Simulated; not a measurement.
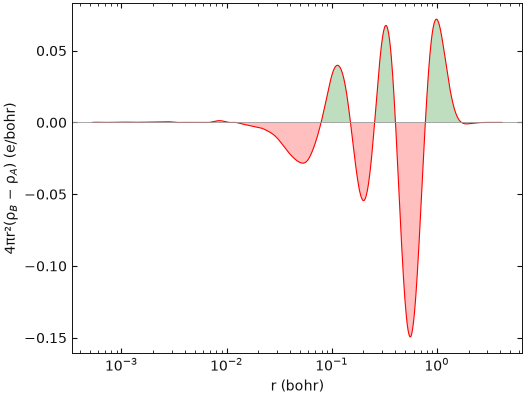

Am¹⁴⁺ (Z = 95, 81 electrons) was computed in two configurations: [Xe] 4f14 5d9 6s2 6p2 (5d3/2: 3, 5d5/2: 6, 6p1/2: 2); [Xe] 4f14 5d9 6s2 6p2 (5d3/2: 4, 5d5/2: 5, 6p1/2: 2). Theory: Dirac Kohn-Sham, PBE, spin-unpolarised, spherical densities, finite nucleus (computed with the in-house radial solver).

The plot shows the radial density of run B less that of run A; on the logarithmic r axis, areas aren't charges.

Question: Assign A and B and describe the change of the density.

Answer: A is [Xe] 4f14 5d9 6s2 6p2 (5d3/2: 4, 5d5/2: 5, 6p1/2: 2); B is [Xe] 4f14 5d9 6s2 6p2 (5d3/2: 3, 5d5/2: 6, 6p1/2: 2). B holds 0.039 electrons more than A where the difference is positive (most at r = 0.99 bohr) and 0.039 electrons fewer where it is negative (most at r = 0.56 bohr), with no net change. The energy of B less that of A is 11.5 eV.

Timing: two timed runs behind this needed 0.23 s of wall time each, on one thread (processor not recorded).
